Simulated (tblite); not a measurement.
# GFN1-xTB (electronic temperature 100 K) run of BH2SF3 (SMILES FB(F)(F)<-S)

Aim: the energy change on altering one bond length of BH2SF3 at GFN1-xTB (electronic temperature 100 K), from 2 runs. Input form: a Python script.

Program for the calculation: tblite 0.8.0.

4 further runs of the same task are left out: 1 for a known fault of the program, 2 that didn't finish, 1 set aside as unsound or not needed.

## 1. The system as given

The species is BH2SF3 (7 atoms), meant as a singlet with charge 0. As SMILES, `FB(F)(F)<-S`. The shape is that of a GFN1-xTB optimisation.

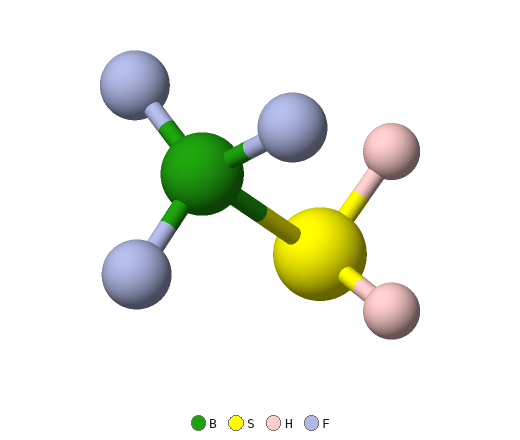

Viewed from a chosen angle; boron green, sulfur yellow, hydrogen pink, fluorine light blue.

## 2. Energy and one-electron properties at GFN1-xTB (electronic temperature 100 K)

Input file xtb_job.py:

```python
import json
import numpy as np
from tblite.interface import Calculator

symbols = ["B", "S", "H", "H", "F", "F", "F"]
numbers = np.array([5, 16, 1, 1, 9, 9, 9])
positions = np.array([
    [0.135430, -0.230720, -0.796670],
    [0.136880, -0.228920, 1.323770],
    [0.508310, 1.035360, 1.364030],
    [-1.149920, 0.054840, 1.366730],
    [1.445120, -0.207810, -1.113810],
    [-0.535730, 0.930590, -1.032790],
    [-0.540080, -1.353340, -1.111250],
]) / 0.52917721

calculator = Calculator("GFN1-xTB", numbers, positions, charge=0, uhf=0)
calculator.set("accuracy", 0.1)
calculator.set("temperature", 100 * 3.166811563e-6)  # kB T in hartree
calculator.add("bond-orders")
calculator.add("molecular-multipoles")
result = calculator.singlepoint()

thr = 0.2
print(f"E(total): {result.get('energy'):.8f} Eh")
eps = np.atleast_2d(result.get("orbital-energies")) * 27.211386
occ = np.atleast_2d(result.get("orbital-occupations"))
filled = occ.sum(axis=0) if eps.shape[0] == 1 else occ[0]
homo = np.nonzero(filled > 0.5)[0].max()
print("  MO   occupation   energy/eV")
for i in range(max(0, homo - 4), min(eps.shape[1], homo + 5)):
    print(f"{i + 1:4d} {filled[i]:10.4f} {eps[0, i]:12.4f}")
mu = result.get("dipole") * 2.541746
print(f"Dipole moment: {np.linalg.norm(mu):.4f} D, components " + " ".join(f"{c:.4f}" for c in mu))
q = result.get("charges")
print("atom     charge    atomic energy/Eh")
for i, (s, e) in enumerate(zip(symbols, result.get("energies"))):
    print(f"{s:<2}{i + 1:<3} {q[i]:9.4f} {e:14.6f}")
bo = result.get("bond-orders")
bo = bo[..., 0] if bo.ndim == 3 else bo
print("Wiberg-Mayer bond orders above {}:".format(thr))
for i in range(len(symbols)):
    for k in range(i):
        if bo[i, k] > thr:
            print(f"  {symbols[k]}{k + 1}-{symbols[i]}{i + 1}  {bo[i, k]:.3f}")
print("traceless quadrupole (xx xy yy xz yz zz, e bohr^2):", np.round(result.get("quadrupole"), 4))
out = {k: np.asarray(result.get(k)).tolist() for k in ("energy", "gradient", "charges", "dipole", "orbital-energies", "orbital-occupations", "bond-orders", "energies", "quadrupole")}
out.update(symbols=symbols, positions=(positions * 0.529177210903).tolist())
json.dump(out, open("results.json", "w"))
```

Run with:

```bash
$ python xtb_job.py
```

The log of the run:

```text
------------------------------------------------------------
  cycle        total energy    energy error   density error
------------------------------------------------------------
      1     -21.57707652459  -2.1641336E+01   5.2925321E-01
      2     -21.74242374379  -1.6534722E-01   2.6239173E-01
      3     -21.74984149260  -7.4177488E-03   1.0807013E-01
      4     -21.74628952633   3.5519663E-03   6.2854761E-02
      5     -21.75330448269  -7.0149564E-03   1.4585792E-02
      6     -21.75276862328   5.3585940E-04   2.1785834E-02
      7     -21.75362577975  -8.5715646E-04   1.5027600E-04
      8     -21.75362556395   2.1579966E-07   3.8582096E-04
      9     -21.75362577792  -2.1397435E-07   1.6135556E-04
     10     -21.75362582038  -4.2461792E-08   3.8928306E-05
     11     -21.75362582301  -2.6300775E-09   4.1386773E-07
------------------------------------------------------------

 total:                                   0.003 sec
E(total): -21.75362582 Eh
  MO   occupation   energy/eV
  12     2.0000     -14.1969
  13     2.0000     -13.9448
  14     2.0000     -13.9231
  15     2.0000     -13.9130
  16     2.0000     -13.1888
  17     0.0000      -6.2111
  18     0.0000      -5.9068
  19     0.0000      -4.6671
  20     0.0000      -3.5310
Dipole moment: 5.1294 D, components -0.9237 1.5687 4.7954
atom     charge    atomic energy/Eh
B 1      0.7155      -1.470808
S 2     -0.0726      -3.798698
H 3      0.1953      -0.430914
H 4      0.1952      -0.430927
F 5     -0.3372      -5.203581
F 6     -0.3591      -5.215120
F 7     -0.3372      -5.203577
Wiberg-Mayer bond orders above 0.2:
  B1-S2  0.470
  S2-H3  0.958
  S2-H4  0.958
  B1-F5  0.928
  B1-F6  0.892
  B1-F7  0.928
traceless quadrupole (xx xy yy xz yz zz, e bohr^2): [-0.1142  1.3607 -0.9683 -1.8312  3.099   1.0826]
```

Wall time 0.14 s (1 thread of Arm Neoverse V1, shared host).

Atomic charges (e):

```tsv
atom	Mulliken
B1	+0.716
S2	-0.073
H3	+0.195
H4	+0.195
F5	-0.337
F6	-0.359
F7	-0.337
```

## 3. The distorted shape

Input file xtb_job.py:

```python
"""GFN1-xTB single point with population analysis"""
import json
import numpy as np
from tblite.interface import Calculator
from tblite.interface import symbols_to_numbers

geometry = """
B      0.135430    -0.230720    -0.796670
S      0.136880    -0.228920     1.323770
H      0.508310     1.035360     1.364030
H     -1.149920     0.054840     1.366730
F      1.445120    -0.207810    -1.113810
F     -0.669807     1.162584    -1.079960
F     -0.540080    -1.353340    -1.111250
"""
lines = [l.split() for l in geometry.strip().splitlines()]
symbols = [l[0] for l in lines]
numbers = np.array(symbols_to_numbers(symbols))
positions = np.array([l[1:4] for l in lines], float) / 0.52917721

calc = Calculator("GFN1-xTB", numbers, positions, charge=0, uhf=0)
calc.set("temperature", 100 * 3.166811563e-6)  # kB T in hartree
calc.set("accuracy", 0.1)
calc.add("bond-orders")
calc.add("molecular-multipoles")
res = calc.singlepoint()

thr = 0.1
print(f"total energy: {res.get('energy'):.8f} Eh")
eps = np.atleast_2d(res.get("orbital-energies")) * 27.211386
occ = np.atleast_2d(res.get("orbital-occupations"))
filled = occ.sum(axis=0) if eps.shape[0] == 1 else occ[0]
homo = np.nonzero(filled > 0.5)[0].max()
print("  MO   occupation   energy/eV")
for i in range(max(0, homo - 4), min(eps.shape[1], homo + 5)):
    print(f"{i + 1:4d} {filled[i]:10.4f} {eps[0, i]:12.4f}")
mu = res.get("dipole") * 2.541746
print(f"dipole: {np.linalg.norm(mu):.4f} D, components " + " ".join(f"{c:.4f}" for c in mu))
q = res.get("charges")
print("atom     charge    atomic energy/Eh")
for i, (s, e) in enumerate(zip(symbols, res.get("energies"))):
    print(f"{s:<2}{i + 1:<3} {q[i]:9.4f} {e:14.6f}")
bo = res.get("bond-orders")
bo = bo[..., 0] if bo.ndim == 3 else bo
print("Wiberg-Mayer bond orders above {}:".format(thr))
for i in range(len(symbols)):
    for k in range(i):
        if bo[i, k] > thr:
            print(f"  {symbols[k]}{k + 1}-{symbols[i]}{i + 1}  {bo[i, k]:.3f}")
print("traceless quadrupole (xx xy yy xz yz zz, e bohr^2):", np.round(res.get("quadrupole"), 4))
out = {k: np.asarray(res.get(k)).tolist() for k in ("energy", "gradient", "charges", "dipole", "orbital-energies", "orbital-occupations", "bond-orders", "energies", "quadrupole")}
out.update(symbols=symbols, positions=(positions * 0.529177210903).tolist())
json.dump(out, open("results.json", "w"))
```

Run with:

```bash
$ python xtb_job.py
```

The log of the run:

```text
------------------------------------------------------------
  cycle        total energy    energy error   density error
------------------------------------------------------------
      1     -21.51827084490  -2.1570888E+01   5.2838197E-01
      2     -21.71770430071  -1.9943346E-01   2.5036986E-01
      3     -21.72541120357  -7.7069029E-03   1.0925603E-01
      4     -21.72246437059   2.9468330E-03   5.3490294E-02
      5     -21.72765230539  -5.1879348E-03   1.8404785E-02
      6     -21.72750331512   1.4899027E-04   1.8983083E-02
      7     -21.72820055484  -6.9723972E-04   4.4159229E-04
      8     -21.72820083385  -2.7901675E-07   1.9640879E-04
      9     -21.72820088955  -5.5695683E-08   7.5283963E-05
     10     -21.72820090030  -1.0755794E-08   5.9705127E-06
     11     -21.72820090037  -6.6197714E-11   3.2307181E-07
------------------------------------------------------------

 total:                                   0.003 sec
total energy: -21.72820090 Eh
  MO   occupation   energy/eV
  12     2.0000     -14.3561
  13     2.0000     -13.9519
  14     2.0000     -13.4545
  15     2.0000     -13.0321
  16     2.0000     -12.9687
  17     0.0000      -6.4917
  18     0.0000      -6.3810
  19     0.0000      -5.2758
  20     0.0000      -3.7362
dipole: 5.3389 D, components -0.3017 0.4921 5.3076
atom     charge    atomic energy/Eh
B 1      0.7004      -1.428331
S 2     -0.0591      -3.799370
H 3      0.2060      -0.425400
H 4      0.2058      -0.425450
F 5     -0.3089      -5.195850
F 6     -0.4352      -5.257945
F 7     -0.3090      -5.195855
Wiberg-Mayer bond orders above 0.1:
  B1-S2  0.520
  S2-H3  0.952
  S2-H4  0.952
  B1-F5  0.970
  B1-F6  0.746
  B1-F7  0.970
traceless quadrupole (xx xy yy xz yz zz, e bohr^2): [ 0.1348  2.9843 -1.6894 -3.3733  5.7719  1.5546]
```

It took 0.14 s on 1 thread of Arm Neoverse V1, shared host.

Atomic charges (e):

```tsv
atom	Mulliken
B1	+0.700
S2	-0.059
H3	+0.206
H4	+0.206
F5	-0.309
F6	-0.435
F7	-0.309
```

## 4. Summary of results

Level: GFN1-xTB (electronic temperature 100 K).

```
                                                         quantity         value
                                        first shape: total energy  -21.75363 Eh
                                       first shape: dipole moment        5.13 D
                                         first shape: HOMO energy     -13.19 eV
                                         first shape: LUMO energy      -6.21 eV
                                       first shape: HOMO–LUMO gap       6.98 eV
                            first shape: largest force on an atom    0.026 eV/Å
                                    distorted shape: total energy  -21.72820 Eh
                                   distorted shape: dipole moment        5.34 D
                                     distorted shape: HOMO energy     -12.97 eV
                                     distorted shape: LUMO energy      -6.49 eV
                                   distorted shape: HOMO–LUMO gap       6.48 eV
                        distorted shape: largest force on an atom    3.913 eV/Å
energy change with the B1–F6 bond stretched from 1.362 to 1.634 Å      0.692 eV
```

In words: With the B1–F6 bond stretched from 1.362 to 1.634 Å the energy rises by 0.69 eV (16.0 kcal/mol).
